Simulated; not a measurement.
# PdS2: how the settings move a single-point run

How sensitive is a single-point run of PdS2 to its settings? A reference run comes first, then six runs with altered input. The cell is built on a prototype (fluorite) and needn't be the phase found in nature.

Computed with an electronic-structure code (reference: DFT, r2SCAN, plane waves, PAW, unless a step's input says otherwise).

**1. The starting structure**

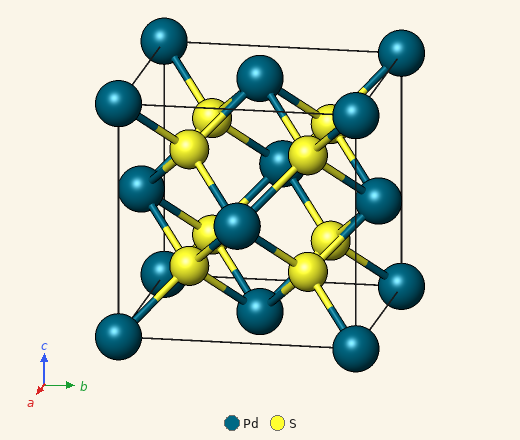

The starting structure, seen slightly off an axis (palladium blue, sulfur yellow). Atoms on the faces are drawn again on the opposite ones. The cell drawn here is the conventional one.

As a file:

```xyz
3
Lattice="0.0000 2.9780 2.9780 2.9780 0.0000 2.9780 2.9780 2.9780 0.0000" Properties=species:S:1:pos:R:3 pbc="T T T"
Pd    0.0000    0.0000    0.0000
S     1.4890    1.4890    1.4890
S     4.4670    4.4670    4.4670
```

**2. Baseline**

input.yaml

```yaml
crystal:
  lattice:
    - [0.0, 2.9779925134, 2.9779925134]
    - [2.9779925134, 0.0, 2.9779925134]
    - [2.9779925134, 2.9779925134, 0.0]
  atoms:
    - { symbol: Pd, position: [0.0, 0.0, 0.0] }
    - { symbol: S, position: [0.25, 0.25, 0.25] }
    - { symbol: S, position: [0.75, 0.75, 0.75] }
kpoints:
  mp_grid: { grid: [6, 6, 6] }
hamiltonian:
  xc: r2scan
scf:
  occupations: { method: fermi_dirac, width: 0.02 }
  n_extra_bands: 4
output:
  forces: true
  stress: true
  eigenvalues: true
```

The run is started by

```
$ dft run input.yaml --threads 4 --pin off --max-ram 3686MiB --backend cpu --events-out ev --progress --plain --runs-dir out
```

Output, shortened:

```text
Warning: RAYON_NUM_THREADS=4 ignored (pool sized by the plan → 4); use --threads N
scf.n_extra_bands = 4 over 15 filled bands (N_el = 30.0): the run solves 19 bands
[...]
Pseudopotentials: kind: paw
Pseudopotential: Pd, paw, valence charge 18, recommended cutoff 500 eV (meta_gga), Pd.paw
Pseudopotential: S, paw, valence charge 6, recommended cutoff 500 eV (meta_gga), S.paw
Functional definition: r2SCAN
[...]
Crystal: 3 atoms, lattice volume = 52.820 Å³
Basis set: ecut = 500 eV, 1363 PW (Γ), exchange–correlation on 128×128×128 points (64 copies of the dense FFT grid, shifted against one another)
Bands: 19, of which v1, the nominal top of the filled ones, is band 15 counted from 1 (14 counted from 0)
Symmetry: 48 space group operations
Space group: Fm-3m (ITA 225), of the structure as read, at distance tolerance 3.8e-5 Å
k-points: 16 of 216
[...]
SCF iter   1: F=—  HF=-8796.584153 eV  |F-HF|=—  |Δ(HF+E_count)|=         —  Δρ=1.30e-2  dr2=1.11e-1  dr2_τ=1.74e-2  ethr=1.77e-3  ⟨swp⟩=5.8  Hψ=1516  notcnv=0
[...]
SCF iter   7: F=-8796.595451 eV  HF=-8796.595451 eV  |F-HF|=1.49e-8  |Δ(HF+E_count)|=   1.28e-7  Δρ=4.85e-6  dr2=1.97e-8  dr2_τ=7.09e-10  ethr=3.33e-10  ⟨swp⟩=4.5  Hψ=1148  notcnv=0
[...]
SCF converged after 7 iterations
Free energy (F): -8796.595451 eV
[...]
E sigma→0 (E₀):  -8796.590921 eV
Entropy (-TS):   -0.009060 eV (-3.020 meV/atom)
Fermi energy:    11.012424 eV
[...]
--- Forces (eV/Å), atoms counted from 1 ---
  atom   1  Pd     0.00000000    -0.00000000    -0.00000000
  atom   2  S      0.00000000    -0.00000000    -0.00000000
  atom   3  S      0.00000000     0.00000000    -0.00000000
[...]
--- Stress (GPa, compression-positive) ---
       -0.006476      -0.000000      -0.000000
       -0.000000      -0.006476       0.000000
        0.000000       0.000000      -0.006476
  P = ⅓ Tr σ = -0.0065 GPa (-0.065 kbar)
--- Band table (eV; the first three rows and the last of 16) ---
  k-point 0: bands = ["-76.9257", "-41.8084", "-41.8084", "-41.8084", "-5.2681", "-0.8508", "4.2283", "4.2283", "4.2283", "7.1881", "7.1881", "9.8456", "9.8456", "9.8456", "10.9820", "10.9820", "10.9820", "15.5493", "15.5493"]
[...]
```

Wall time 2.1 s (4 threads of Arm Neoverse N1, shared host); peak memory 0.45 GiB.

**3. Variant: mixing.ndim 30**

Edit input.yaml of step 2 so:

```diff
@@ -16,2 +16,4 @@
   n_extra_bands: 4
+  mixing: { ndim: 30 }
+  max_iter: 95
 output:
```

The run is started by

```
$ dft run input.yaml --threads 4 --pin off --max-ram 3686MiB --backend cpu --events-out ev --progress --plain --runs-dir out
```

Output, shortened:

```text
Warning: RAYON_NUM_THREADS=4 ignored (pool sized by the plan → 4); use --threads N
scf.n_extra_bands = 4 over 15 filled bands (N_el = 30.0): the run solves 19 bands
[...]
[... 4 set-up lines as earlier in the session ...]
[...]
Crystal: 3 atoms, lattice volume = 52.820 Å³
Basis set: ecut = 500 eV, 1363 PW (Γ), exchange–correlation on 128×128×128 points (64 copies of the dense FFT grid, shifted against one another)
Bands: 19, of which v1, the nominal top of the filled ones, is band 15 counted from 1 (14 counted from 0)
[... 2 set-up lines as earlier in the session ...]
k-points: 16 of 216
[...]
SCF iter   7: F=-8796.595451 eV  HF=-8796.595451 eV  |F-HF|=1.49e-8  |Δ(HF+E_count)|=   1.28e-7  Δρ=4.85e-6  dr2=1.97e-8  dr2_τ=7.09e-10  ethr=3.33e-10  ⟨swp⟩=4.5  Hψ=1148  notcnv=0
[...]
SCF converged after 7 iterations
Free energy (F): -8796.595451 eV
[...]
E sigma→0 (E₀):  -8796.590921 eV
Entropy (-TS):   -0.009060 eV (-3.020 meV/atom)
Fermi energy:    11.012424 eV
[...]
--- Forces (eV/Å), atoms counted from 1 ---
  atom   1  Pd     0.00000000    -0.00000000    -0.00000000
  atom   2  S      0.00000000    -0.00000000    -0.00000000
  atom   3  S      0.00000000     0.00000000    -0.00000000
[...]
--- Stress (GPa, compression-positive) ---
       -0.006476      -0.000000      -0.000000
       -0.000000      -0.006476       0.000000
        0.000000       0.000000      -0.006476
  P = ⅓ Tr σ = -0.0065 GPa (-0.065 kbar)
--- Band table (eV; the first three rows and the last of 16) ---
  k-point 0: bands = ["-76.9257", "-41.8084", "-41.8084", "-41.8084", "-5.2681", "-0.8508", "4.2283", "4.2283", "4.2283", "7.1881", "7.1881", "9.8456", "9.8456", "9.8456", "10.9820", "10.9820", "10.9820", "15.5493", "15.5493"]
[...]
```

Wall time 2 s (4 threads of Arm Neoverse N1, shared host); peak memory 0.45 GiB.

Energy and cycle count are those of the reference, so the change (mixing) left the result and the number of cycles as they were.

**4. Changing settings: mp_grid.grid [8, 8, 1]**

Edit input.yaml of step 2 so:

```diff
@@ -10,3 +10,3 @@
 kpoints:
-  mp_grid: { grid: [6, 6, 6] }
+  mp_grid: { grid: [8, 8, 1] }
 hamiltonian:
```

The run is started by

```
$ dft run input.yaml --threads 4 --pin off --max-ram 3686MiB --backend cpu --events-out ev --progress --plain --runs-dir out
```

Output, shortened:

```text
Warning: crystal.symmetry: narrowed to the stabiliser of the k-point mesh — unitary ops 48 → 8; excluded 40 operations that carry a point of the 8×8×1 mesh (shift [0, 0, 0]) off the mesh (the run samples exactly the mesh kpoints.mp_grid names, as under crystal.symmetry.detect: false, and [...]
Warning: RAYON_NUM_THREADS=4 ignored (pool sized by the plan → 4); use --threads N
scf.n_extra_bands = 4 over 15 filled bands (N_el = 30.0): the run solves 19 bands
[...]
[... 4 set-up lines as earlier in the session ...]
[...]
Crystal: 3 atoms, lattice volume = 52.820 Å³
Basis set: ecut = 500 eV, 1363 PW (Γ), exchange–correlation on 128×128×128 points (64 copies of the dense FFT grid, shifted against one another)
Bands: 19, of which v1, the nominal top of the filled ones, is band 15 counted from 1 (14 counted from 0)
Symmetry: 8 space group operations
k-points: 21 of 64
[...]
SCF iter   1: F=—  HF=-8795.406808 eV  |F-HF|=—  |Δ(HF+E_count)|=         —  Δρ=3.19e-2  dr2=2.98e-1  dr2_τ=3.45e-2  ethr=1.77e-3  ⟨swp⟩=5.8  Hψ=1986  notcnv=0
[...]
SCF iter  10: F=-8795.379798 eV  HF=-8795.379798 eV  |F-HF|=3.14e-9  |Δ(HF+E_count)|=   2.72e-7  Δρ=6.16e-6  dr2=1.14e-8  dr2_τ=7.72e-10  ethr=2.93e-10  ⟨swp⟩=2.1  Hψ=1433  notcnv=0
[...]
SCF converged after 10 iterations
Free energy (F): -8795.379798 eV
[...]
E sigma→0 (E₀):  -8795.374035 eV
Entropy (-TS):   -0.011528 eV (-3.843 meV/atom)
Fermi energy:    10.899869 eV
[...]
--- Forces (eV/Å), atoms counted from 1 ---
  atom   1  Pd    -0.00000000     0.00000000     0.00000000
  atom   2  S     -0.00000000     0.00000000     0.10241461
  atom   3  S      0.00000000    -0.00000000    -0.10241461
[...]
--- Stress (GPa, compression-positive) ---
        3.959465       9.954580       0.000000
        9.954580       3.959465      -0.000000
        0.000000       0.000000       2.810990
  P = ⅓ Tr σ = 3.5766 GPa (35.766 kbar)
--- Band table (eV; the first three rows and the last of 21) ---
  k-point 0: bands = ["-77.2606", "-42.2627", "-42.1912", "-41.9279", "-5.1446", "-0.6875", "4.1407", "4.1417", "4.2932", "6.9291", "6.9884", "9.9037", "9.9300", "10.0608", "10.8195", "10.8535", "10.9785", "15.4922", "15.5502"]
[...]
```

Run time: 3.5 s. Hardware: 4 threads of Arm Neoverse N1, shared host; peak memory 0.47 GiB.

Changing the k-point mesh moves the energy by +405.2 meV/atom, and the pressure goes from 0.0 to 3.6 GPa and the largest force goes from 0.00 to 0.10 eV/Å. Sampling errors of the energy have no fixed sign. Cost: 10 SCF cycles against 7, 3.5 s against 2.1 s.

**5. Changed: xc_grid 1**

Edit input.yaml of step 2 so:

```diff
@@ -20 +20,3 @@
   eigenvalues: true
+basis:
+  xc_grid: 1
```

The run is started by

```
$ dft run input.yaml --threads 4 --pin off --max-ram 3686MiB --backend cpu --events-out ev --progress --plain --runs-dir out
```

Output, shortened:

```text
Warning: RAYON_NUM_THREADS=4 ignored (pool sized by the plan → 4); use --threads N
scf.n_extra_bands = 4 over 15 filled bands (N_el = 30.0): the run solves 19 bands
[...]
[... 4 set-up lines as earlier in the session ...]
[...]
Crystal: 3 atoms, lattice volume = 52.820 Å³
Basis set: ecut = 500 eV, 1363 PW (Γ)
Bands: 19, of which v1, the nominal top of the filled ones, is band 15 counted from 1 (14 counted from 0)
[... 2 set-up lines as earlier in the session ...]
k-points: 16 of 216
[...]
SCF iter   1: F=—  HF=-8796.581746 eV  |F-HF|=—  |Δ(HF+E_count)|=         —  Δρ=1.31e-2  dr2=1.12e-1  dr2_τ=1.74e-2  ethr=1.77e-3  ⟨swp⟩=5.8  Hψ=1512  notcnv=0
[...]
SCF iter   7: F=-8796.592848 eV  HF=-8796.592848 eV  |F-HF|=1.90e-8  |Δ(HF+E_count)|=   1.40e-7  Δρ=5.17e-6  dr2=2.24e-8  dr2_τ=8.15e-10  ethr=3.33e-10  ⟨swp⟩=4.9  Hψ=1266  notcnv=0
[...]
SCF converged after 7 iterations
Free energy (F): -8796.592848 eV
[...]
E sigma→0 (E₀):  -8796.588319 eV
Entropy (-TS):   -0.009058 eV (-3.019 meV/atom)
Fermi energy:    11.013067 eV
[...]
--- Forces (eV/Å), atoms counted from 1 ---
  atom   1  Pd     0.00000000     0.00000000    -0.00000000
  atom   2  S      0.00000000    -0.00000000    -0.00000000
  atom   3  S      0.00000000     0.00000000    -0.00000000
[...]
--- Stress (GPa, compression-positive) ---
       -0.027980       0.000000      -0.000000
       -0.000000      -0.027980       0.000000
        0.000000       0.000000      -0.027980
  P = ⅓ Tr σ = -0.0280 GPa (-0.280 kbar)
--- Band table (eV; the first three rows and the last of 16) ---
  k-point 0: bands = ["-76.9251", "-41.8075", "-41.8075", "-41.8075", "-5.2673", "-0.8498", "4.2286", "4.2286", "4.2286", "7.1889", "7.1889", "9.8463", "9.8463", "9.8463", "10.9826", "10.9826", "10.9826", "15.5498", "15.5498"]
[...]
```

Run time: 1.6 s. Hardware: 4 threads of Arm Neoverse N1, shared host; peak memory 0.33 GiB.

Changing the numerical grids moves the energy by +0.9 meV/atom.

**6. Variant: accuracy low**

Edit input.yaml of step 2 so:

```diff
@@ -20 +20,2 @@
   eigenvalues: true
+accuracy: low
```

The run is started by

```
$ dft run input.yaml --threads 4 --pin off --max-ram 3686MiB --backend cpu --events-out ev --progress --plain --runs-dir out
```

Output, shortened:

```text
settings of this run that can trade accuracy for cost: accuracy: low. Do not mix this run's numbers with those of runs without the same settings; the input reference describes each key
Warning: RAYON_NUM_THREADS=4 ignored (pool sized by the plan → 4); use --threads N
scf.n_extra_bands = 4 over 15 filled bands (N_el = 30.0): the run solves 19 bands
[...]
[... 4 set-up lines as earlier in the session ...]
[...]
Crystal: 3 atoms, lattice volume = 52.820 Å³
Basis set: ecut = 500 eV, 1363 PW (Γ), exchange–correlation on 96×96×96 points (27 copies of the dense FFT grid, shifted against one another)
Bands: 19, of which v1, the nominal top of the filled ones, is band 15 counted from 1 (14 counted from 0)
[... 1 set-up line as earlier in the session ...]
[...]
SCF converged after 7 iterations
Free energy (F): -8796.595440 eV
[...]
E sigma→0 (E₀):  -8796.590910 eV
Entropy (-TS):   -0.009060 eV (-3.020 meV/atom)
Fermi energy:    11.012427 eV
[...]
--- Forces (eV/Å), atoms counted from 1 ---
  atom   1  Pd     0.00000000     0.00000000    -0.00000000
  atom   2  S      0.00000000     0.00000000    -0.00000000
  atom   3  S      0.00000000     0.00000000    -0.00000000
[...]
--- Stress (GPa, compression-positive) ---
       -0.006435      -0.000000      -0.000000
       -0.000000      -0.006435       0.000000
       -0.000000      -0.000000      -0.006435
  P = ⅓ Tr σ = -0.0064 GPa (-0.064 kbar)
--- Band table (eV; the first three rows and the last of 16) ---
  k-point 0: bands = ["-76.9257", "-41.8084", "-41.8084", "-41.8084", "-5.2681", "-0.8508", "4.2283", "4.2283", "4.2283", "7.1881", "7.1881", "9.8456", "9.8456", "9.8456", "10.9820", "10.9820", "10.9820", "15.5493", "15.5493"]
[...]
settings of this run that can trade accuracy for cost: accuracy: low. Do not mix this run's numbers with those of runs without the same settings; the input reference describes each key
```

It took 1.9 s on 4 threads of Arm Neoverse N1, shared host; peak memory 0.38 GiB.

Changing the accuracy level hardly moves the energy: 0.0 meV/atom.

**7. Changing settings: n_extra_bands 24**

Edit input.yaml of step 2 so:

```diff
@@ -15,3 +15,3 @@
   occupations: { method: fermi_dirac, width: 0.02 }
-  n_extra_bands: 4
+  n_extra_bands: 24
 output:
```

The run is started by

```
$ dft run input.yaml --threads 4 --pin off --max-ram 3686MiB --backend cpu --events-out ev --progress --plain --runs-dir out
```

Output, shortened:

```text
Warning: RAYON_NUM_THREADS=4 ignored (pool sized by the plan → 4); use --threads N
scf.n_extra_bands = 24 over 15 filled bands (N_el = 30.0): the run solves 39 bands
[...]
[... 4 set-up lines as earlier in the session ...]
[...]
Crystal: 3 atoms, lattice volume = 52.820 Å³
Basis set: ecut = 500 eV, 1363 PW (Γ), exchange–correlation on 128×128×128 points (64 copies of the dense FFT grid, shifted against one another)
Bands: 39, of which v1, the nominal top of the filled ones, is band 15 counted from 1 (14 counted from 0)
[... 2 set-up lines as earlier in the session ...]
k-points: 16 of 216
[...]
SCF iter   1: F=—  HF=-8796.584327 eV  |F-HF|=—  |Δ(HF+E_count)|=         —  Δρ=1.31e-2  dr2=1.12e-1  dr2_τ=1.73e-2  ethr=1.77e-3  ⟨swp⟩=6.1  Hψ=3061  notcnv=0  defer=75
[...]
SCF iter   7: F=-8796.595451 eV  HF=-8796.595451 eV  |F-HF|=1.14e-8  |Δ(HF+E_count)|=   6.45e-8  Δρ=3.93e-6  dr2=1.41e-8  dr2_τ=5.17e-10  ethr=2.75e-10  ⟨swp⟩=2.8  Hψ=1806  notcnv=0
[...]
SCF converged after 7 iterations
Free energy (F): -8796.595451 eV
[...]
E sigma→0 (E₀):  -8796.590921 eV
Entropy (-TS):   -0.009060 eV (-3.020 meV/atom)
Fermi energy:    11.012435 eV
[...]
--- Forces (eV/Å), atoms counted from 1 ---
  atom   1  Pd     0.00000000     0.00000000     0.00000000
  atom   2  S      0.00000000    -0.00000000    -0.00000000
  atom   3  S      0.00000000    -0.00000000    -0.00000000
[...]
--- Stress (GPa, compression-positive) ---
       -0.006482      -0.000000      -0.000000
       -0.000000      -0.006482      -0.000000
       -0.000000      -0.000000      -0.006482
  P = ⅓ Tr σ = -0.0065 GPa (-0.065 kbar)
--- Band table (eV; the first three rows and the last of 16) ---
[...]
```

It took 2.7 s on 4 threads of Arm Neoverse N1, shared host; peak memory 0.46 GiB.

Energy and cycle count are those of the reference, so the change (band count) left the result and the number of cycles as they were.

**8. Changing settings: preconditioner none**

Edit input.yaml of step 2 so:

```diff
@@ -16,2 +16,3 @@
   n_extra_bands: 4
+  mixing: { preconditioner: none }
 output:
```

The run is started by

```
$ dft run input.yaml --threads 4 --pin off --max-ram 3686MiB --backend cpu --events-out ev --progress --plain --runs-dir out
```

Output, shortened:

```text
Warning: RAYON_NUM_THREADS=4 ignored (pool sized by the plan → 4); use --threads N
scf.n_extra_bands = 4 over 15 filled bands (N_el = 30.0): the run solves 19 bands
[...]
[... 4 set-up lines as earlier in the session ...]
[...]
Crystal: 3 atoms, lattice volume = 52.820 Å³
Basis set: ecut = 500 eV, 1363 PW (Γ), exchange–correlation on 128×128×128 points (64 copies of the dense FFT grid, shifted against one another)
Bands: 19, of which v1, the nominal top of the filled ones, is band 15 counted from 1 (14 counted from 0)
[... 2 set-up lines as earlier in the session ...]
k-points: 16 of 216
[...]
SCF iter   8: F=-8796.595451 eV  HF=-8796.595451 eV  |F-HF|=7.05e-9  |Δ(HF+E_count)|=   1.10e-7  Δρ=9.05e-6  dr2=2.78e-8  dr2_τ=1.11e-9  ethr=3.33e-10  ⟨swp⟩=4.4  Hψ=1116  notcnv=0
[...]
SCF converged after 8 iterations
Free energy (F): -8796.595451 eV
[...]
E sigma→0 (E₀):  -8796.590921 eV
Entropy (-TS):   -0.009060 eV (-3.020 meV/atom)
Fermi energy:    11.012475 eV
[...]
--- Forces (eV/Å), atoms counted from 1 ---
  atom   1  Pd    -0.00000000     0.00000000     0.00000000
  atom   2  S     -0.00000000    -0.00000000    -0.00000000
  atom   3  S     -0.00000000    -0.00000000    -0.00000000
[...]
--- Stress (GPa, compression-positive) ---
       -0.006380      -0.000000       0.000000
       -0.000000      -0.006380      -0.000000
       -0.000000      -0.000000      -0.006380
  P = ⅓ Tr σ = -0.0064 GPa (-0.064 kbar)
--- Band table (eV; the first three rows and the last of 16) ---
  k-point 0: bands = ["-76.9256", "-41.8083", "-41.8083", "-41.8083", "-5.2681", "-0.8507", "4.2284", "4.2284", "4.2284", "7.1881", "7.1881", "9.8456", "9.8456", "9.8456", "10.9821", "10.9821", "10.9821", "15.5493", "15.5493"]
[...]
```

Wall time 2 s (4 threads of Arm Neoverse N1, shared host); peak memory 0.45 GiB.

Same state: the changed mixing leaves the energy within 0.5 meV/atom. Cost: 8 SCF cycles against 7.

**9. Comparison**

| run | ending | energy change | pressure (GPa) | gap (eV) | force (eV/Å) | cycles | time |
| --- | --- | --- | --- | --- | --- | --- | --- |
| reference | converged | 0 | 0.0 | 0.00 | 0.00 | 7 | 2.1 s |
| 1: mixing.ndim 30 | converged | 0.0 meV/atom | 0.0 | 0.00 | 0.00 | 7 | 2 s |
| 2: mp_grid.grid [8, 8, 1] | converged | +405.2 meV/atom | 3.6 | 0.00 | 0.10 | 10 | 3.5 s |
| 3: xc_grid 1 | converged | +0.9 meV/atom | 0.0 | 0.00 | 0.00 | 7 | 1.6 s |
| 4: accuracy low | converged | 0.0 meV/atom | 0.0 | 0.00 | 0.00 | 7 | 1.9 s |
| 5: n_extra_bands 24 | converged | 0.0 meV/atom | 0.0 | 0.00 | 0.00 | 7 | 2.7 s |
| 6: preconditioner none | converged | 0.0 meV/atom | 0.0 | 0.00 | 0.00 | 8 | 2 s |

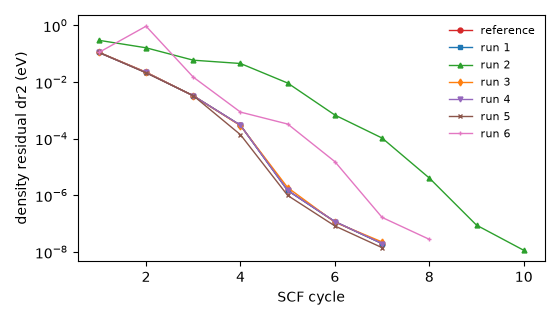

Residual by cycle in the longest SCF loop of each run; runs are numbered as in the table.

Of the converged runs whose energies compare with the reference's, «mp_grid.grid [8, 8, 1]» moves the energy most (+405.2 meV/atom). Of the variants the dearest is «mp_grid.grid [8, 8, 1]» (3.5 s), the cheapest «xc_grid 1» (1.6 s), on a shared host.
